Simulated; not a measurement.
# How the atoms sit in GeSe

GeSe, cubic, space group F4̄3m (No. 216), with a = 6.232 Å. Cell and atoms were relaxed with PBEsol.

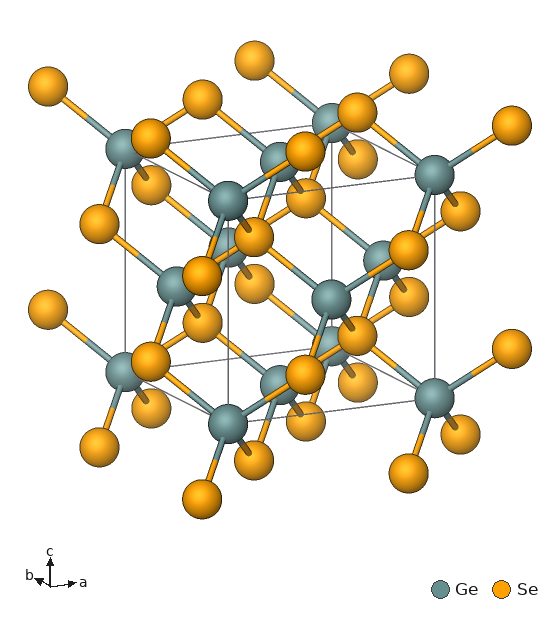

The frame is the conventional cell. Atoms beyond the cell are drawn where they complete the neighbours of those inside.

Around each Ge lie four Se, at the corners of a regular tetrahedron, 2.70 Å away. The GeSe₄ tetrahedra share corners with one another. Each Se is bound to four Ge. Taken together, the bonds run through the whole crystal in three dimensions.

With 4 formula units in a cell of 242.0 Å³ the density is 4.16 g/cm³. The structure was constructed for the calculation and doesn't come from an experiment.

Measured cost: 13 s on 4 threads of Arm Neoverse N1, shared host (cell relaxation, PBEsol, GeSe, 2 atoms, k-mesh 12×12×12, cutoff 420 eV).
